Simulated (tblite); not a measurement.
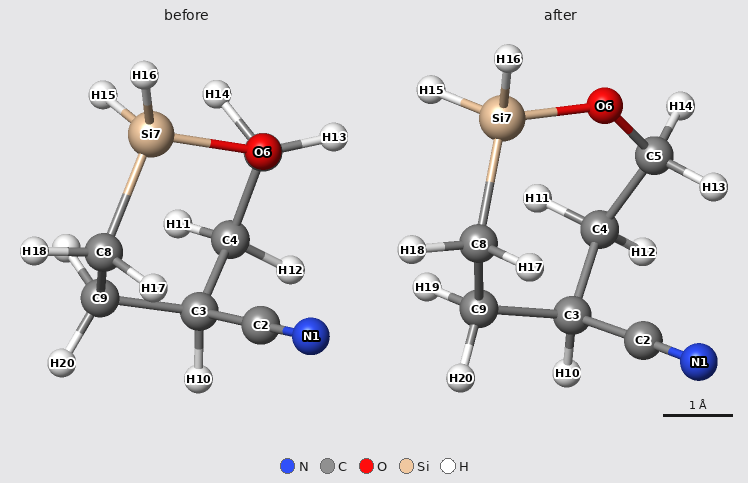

The structure of C₆H₁₁NOSi before (left) and after (right) a relaxation, at one scale.

Style: ball-and-stick. Shown from a free direction.

The calculation used GFN2-xTB geometry optimisation, gas phase in tblite. 

> What changed between the two?

The atom that moves furthest after the best rigid fit is H14 (1.34 Å). By element the largest moves are H 1.34 Å, O 0.86 Å, N 0.62 Å, Si 0.44 Å, C 0.40 Å. Some distances before and after: O6–Si7 1.720 → 1.616 Å, C3–C4 1.503 → 1.544 Å, C4–C5 1.491 → 1.528 Å, Si7–C8 1.874 → 1.905 Å. Bond angles that change, for instance: C5–O6–Si7 107.0° → 132.1°, O6–Si7–H16 112.7° → 100.0°, Si7–C8–C9 105.1° → 113.9°. Among other motions, torsion angles change about C5–O6 by about 85°, C4–C5 by about 75°, O6–Si7 by about 50°. After 114 geometry steps the energy has fallen by 27.4 kcal/mol.

Time and hardware: the GFN2-xTB geometry optimisation behind this (20 atoms in its input) took 7.1 s on one thread of Intel Xeon at 2.5 GHz, with a peak memory of 0.18 GiB. The host was shared with other jobs, which can slow a run.
